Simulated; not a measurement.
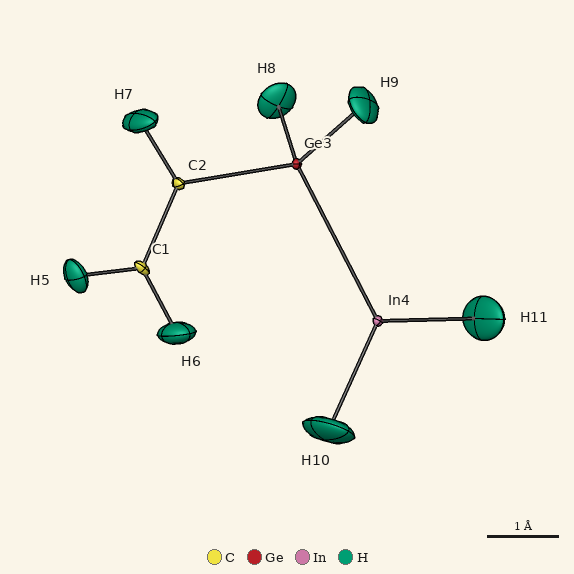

Displacement ellipsoids at the 50 % level, from the internal vibrations of the free molecule (harmonic, no overall translation or rotation; no half-axis is drawn under 0.075 Å). Vibrations computed with RKS PBE0-D4/def2-TZVP, core potentials on In. Temperature: 0 K (zero-point motion alone).

Give the displacement parameters, one line for each set of equivalent atoms.

| atom | U_eq (Å²) | rms amplitudes (Å) |
| --- | --- | --- |
| C1 | 0.0043 | 0.042, 0.056, 0.089 |
| C2 | 0.0041 | 0.037, 0.059, 0.086 |
| Ge3 | 0.00048 | 0.014, 0.021, 0.029 |
| In4 | 0.00020 | 0.005, 0.012, 0.021 |
| H5 | 0.0196 | 0.089, 0.153, 0.166 |
| H6 | 0.0308 | 0.099, 0.158, 0.240 |
| H7 | 0.0324 | 0.091, 0.130, 0.268 |
| H8, H9 | 0.0254 | 0.091, 0.167, 0.200 |
| H10 | 0.0602 | 0.097, 0.203, 0.360 |
| H11 | 0.0605 | 0.098, 0.203, 0.361 |

Run time: a run of the PBE0-D4/def2-TZVP vibrational analysis behind this (11 atoms in its input) needed 7 min on 2 threads of Arm Neoverse V1. The host was shared, and the program was a development build.
